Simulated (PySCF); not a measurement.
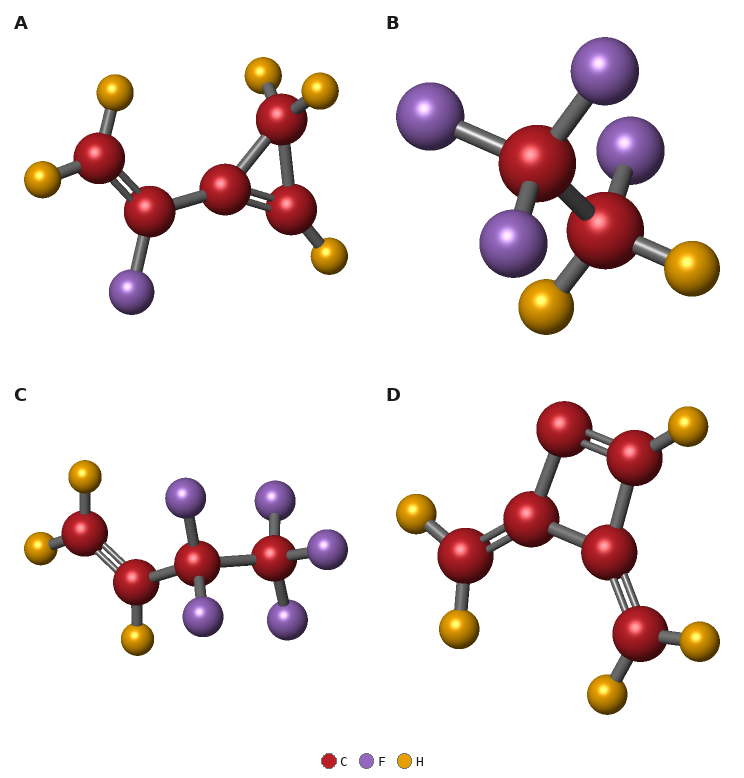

Source: calculation with PySCF.

```xyz
11
charge 0, multiplicity 1
C     1.9301   -0.9794    0.8214
C     1.2723   -0.3504   -0.1581
F     1.8822   -0.0595   -1.3099
C    -0.0971    0.0664   -0.0898
C    -1.1436    0.6356   -0.6181
C    -1.3223    0.0975    0.7682
H     1.4137   -1.2079    1.7531
H     2.9753   -1.2657    0.6973
H    -1.6114    1.1498   -1.4527
H    -1.8965   -0.8296    0.9272
H    -1.3675    0.7903    1.6241
```

### Which picture belongs to the input above?

A. The file holds C5H5F, `C=C(F)C1=CC1`.

Timing: 4 timed runs behind this (inputs of 8 to 12 atoms) needed 24 to 74 s of wall time each, on one thread (processor not recorded).
